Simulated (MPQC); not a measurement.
# UHF/def2-TZVPPD run of HO2 (hydroperoxy)

What is the vertical electron affinity of HO2 (hydroperoxy) at UHF/def2-TZVPPD? 

The calculation is run with MPQC 2.3.1.

8 further runs of the same task are left out: 1 that didn't finish, 7 set aside as unsound or not needed.

### Step 1. The structure to begin with

HO2 has 3 atoms, charge 0, and is taken as a doublet. SMILES: `[O]O`. The coordinates come from a PBE0-D4/def2-TZVP relaxation.

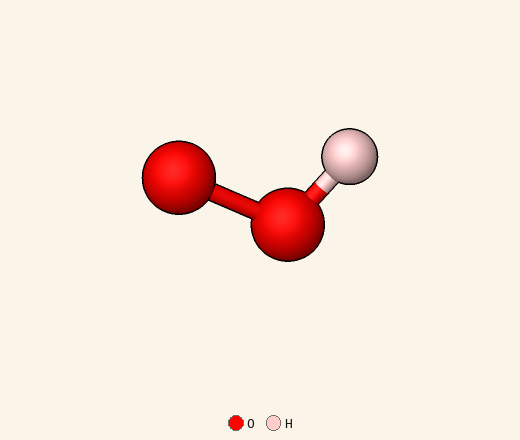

The structure, seen from a chosen angle (oxygen red, hydrogen pink).

### Step 2. The energy at UHF/def2-TZVPPD

mol.in

```
molecule<Molecule>: (
   symmetry = c1
   unit = angstrom
   { atoms geometry } = {
      O  [ -0.355150       0.941950      -0.088650 ]
      O  [ -0.244540      -0.359400      -0.172440 ]
      H  [ 0.599690      -0.582550       0.261090 ]
   }
)
basis<GaussianBasisSet>: (
   name = "def2-TZVPPD"
   molecule = $:molecule
   basisdir = "."
   puream = yes
)
mpqc: (
   checkpoint = no
   savestate = no
   restart = no
   do_energy = yes
   do_gradient = no
   optimize = no
   mole<UHF>: (
      molecule = $:molecule
      basis = $:basis
      total_charge = 0
      multiplicity = 2
      memory = 1000000000
      print_evals = yes
      print_npa = yes
      maxiter = 120
      value_accuracy = 1e-08
      guess_wavefunction<HSOSHF>: (
         molecule = $:molecule
         total_charge = 0
         multiplicity = 2
         memory = 1000000000
         value_accuracy = 1e-3
         basis<GaussianBasisSet>: (
            name = "STO-3G"
            molecule = $:molecule
         )
         guess_wavefunction<ExtendedHuckelWfn>: (
            molecule = $:molecule
            total_charge = 0
            multiplicity = 2
            basis<GaussianBasisSet>: (
               name = "STO-3G"
               molecule = $:molecule
            )
         )
      )
   )
)
```

The basis set def2-TZVPPD is read from a file made from the Basis Set Exchange's data (not shown).

The run is started by

```bash
mpqc mol.in > mol.out
```

The log of the run, shortened:

```text
MPQC: Massively Parallel Quantum Chemistry
[...]
      HSOSSCF::init: total charge = 0
[...]
      iter     1 energy = -138.8419569157 delta = 6.36694e-01
[...]
  <S^2>      = 0.763097
  total scf energy = -150.2460186545
Value of the MolecularEnergy: -150.2460186545
[...]
      symmetry = c1
[...]
      nbasis = 97
[...]
    nalpha = 9
    nbeta = 8
[...]
```

It took 34 s on 1 thread of Arm Neoverse N1, shared host; peak memory 0.49 GiB.

### Step 3. The singlet anion, same level

job.in

```
% HO2
molecule<Molecule>: (
   symmetry = c1
   unit = bohr
   { atoms geometry } = {
      O  [ -0.67113623   1.78002752  -0.16752422 ]
      O  [ -0.46211363  -0.67916757  -0.32586437 ]
      H  [ 1.13324986  -1.10085995   0.49338859 ]
   }
)
basis<GaussianBasisSet>: (
   name = "def2-TZVPPD"
   molecule = $:molecule
   basisdir = "."
   puream = yes
)
mpqc: (
   checkpoint = no
   savestate = no
   restart = no
   do_energy = yes
   do_gradient = no
   optimize = no
   mole<CLHF>: (
      molecule = $:molecule
      basis = $:basis
      total_charge = -1
      memory = 1000000000
      print_evals = yes
      print_npa = yes
      maxiter = 120
      value_accuracy = 1e-08
      guess_wavefunction<CLHF>: (
         molecule = $:molecule
         total_charge = -1
         memory = 1000000000
         value_accuracy = 1e-3
         basis<GaussianBasisSet>: (
            name = "STO-3G"
            molecule = $:molecule
         )
      )
   )
)
```

The basis set def2-TZVPPD is read from a file made from the Basis Set Exchange's data (not shown).

The run is started by

```bash
mpqc -o job.out job.in
```

The log of the run, shortened:

```text
MPQC: Massively Parallel Quantum Chemistry
[...]
      CLSCF::init: total charge = -1
[...]
      nbasis = 11
[...]
      iter     1 energy = -147.2215173610 delta = 6.92206e-01
[...]
  LUMO is    10   A =   0.229652
  total scf energy = -150.2112398333
Value of the MolecularEnergy: -150.2112398333
[...]
      symmetry = c1
[...]
```

It took 27 s on 1 thread of Arm Neoverse N1, shared host; peak memory 0.49 GiB.

### Step 4. Summary of results

At UHF/def2-TZVPPD:

| quantity | value |
| --- | --- |
| doublet HO2: total energy | -150.24602 Eh |
| doublet HO2: ⟨S²⟩ | 0.763 |
| singlet anion: total energy | -150.21124 Eh |
| singlet anion: HOMO energy | -1.79 eV |
| singlet anion: LUMO energy | 6.25 eV |
| singlet anion: HOMO–LUMO gap (to an unbound level, set by the basis) | 8.03 eV |
| vertical electron affinity (to the singlet anion) | -0.946 eV |

What this shows: The anion lies 0.95 eV (91.3 kJ/mol) above the neutral: the electron isn't bound at this level, and such a value depends on the basis. Hartree–Fock misses the correlation that binds many anions.
